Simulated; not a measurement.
**AlHO···C2H6: density, localisation and related maps**

Input file:

```
crystal:
  periodic: [false, false, false]
  atoms:
    - {symbol: Al, position_ang: [0.048191, -0.917973, 1.808470]}
    - {symbol: C, position_ang: [-0.159230, 0.974122, -0.278498]}
    - {symbol: C, position_ang: [0.113263, -0.251532, -1.135622]}
    - {symbol: O, position_ang: [1.598780, -0.861354, 2.187436]}
    - {symbol: H, position_ang: [0.498487, 1.011096, 0.606285]}
    - {symbol: H, position_ang: [-1.501497, -1.135588, 1.694884]}
    - {symbol: H, position_ang: [-1.204498, 1.038916, 0.035736]}
    - {symbol: H, position_ang: [0.069413, 1.891023, -0.825688]}
    - {symbol: H, position_ang: [1.172149, -0.335677, -1.380494]}
    - {symbol: H, position_ang: [-0.461007, -0.217292, -2.063341]}
    - {symbol: H, position_ang: [-0.174053, -1.195941, -0.649268]}
basis:
  gaussian: {orbitals: def2-TZVPP}
hamiltonian: {xc: pbe0, dispersion: d4}
output: {orbitals: {seedname: orbitals}}
```

Command:

```sh
dft run in.yaml --threads 4 --pin off --events-out ev --progress --plain --max-ram 9574MiB
```

The product side of a reaction path; geometry: PBE0-D4/def2-TZVP.

All numbers below come from RKS PBE0-D4/def2-TZVPP.

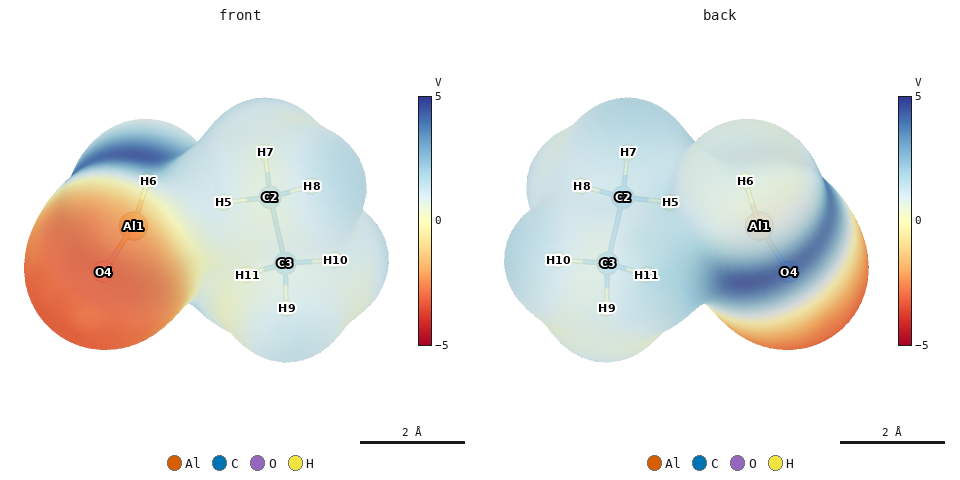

Figure 1. The electrostatic potential painted on the density surface at 0.004 e/bohr³, seen from the front and from behind; red is negative and blue positive.

Q: Describe the electrostatic potential map.

A: The most negative region (about −3.2 V, or −74 kcal/mol for a unit charge) lies over O4, the most positive (about +4.3 V, or +99 kcal/mol for a unit charge) over Al1. O4 is a likely acceptor of a hydrogen bond.

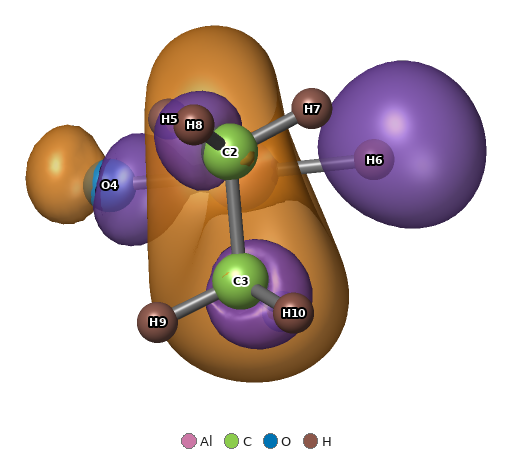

Figure 2. The LUMO at ±0.1 Å⁻³ᐟ² (orange and purple are the two phases), seen at an oblique angle.

Q: Where does this orbital lie, and at what energy?

A: By Hirshfeld shares it lies mainly on Al1 (about 55 %), H6 (about 15 %) and O4 (about 15 %). Its energy is −1.04 eV.

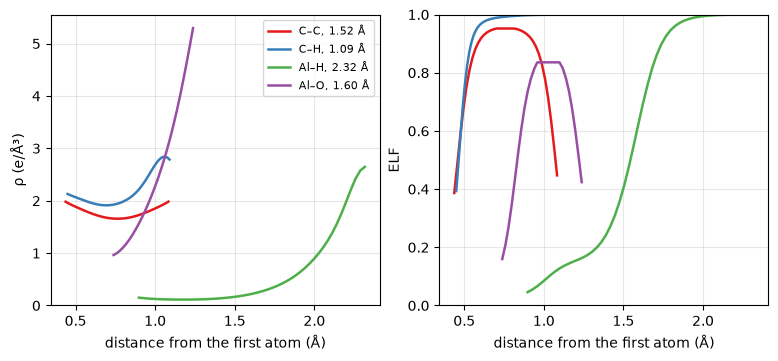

Figure 3. Total electron density and electron localisation function along straight lines between neighbouring atoms. The curves leave out the atomic cores.

Q: Compare the contacts.

A: C–C (1.52 Å): ρ is about 1.7 e/Å³ halfway; the ELF peaks at about 0.95 between the atoms (a shared electron pair).
C–H (1.09 Å): ρ at the midpoint is about 2 e/Å³; the ELF climbs to about 1 towards the hydrogen, as it does in any bond to H: an ordinary covalent bond to hydrogen.
Al1···H5 (2.32 Å): the density falls to about 0.11 e/Å³ on the way; the ELF climbs to about 1 towards the hydrogen.
Al–O (1.60 Å): ρ is about 1.1 e/Å³ halfway; the ELF peaks at about 0.85 in the valence shell of O, 0.6 Å from its nucleus, and is about 0.35 at the midpoint.

Cost: the PBE0-D4/def2-TZVPP run behind this (11 atoms in its input) needed 3 s on 4 threads of AMD EPYC. The host was shared with other jobs. The program was a development build.
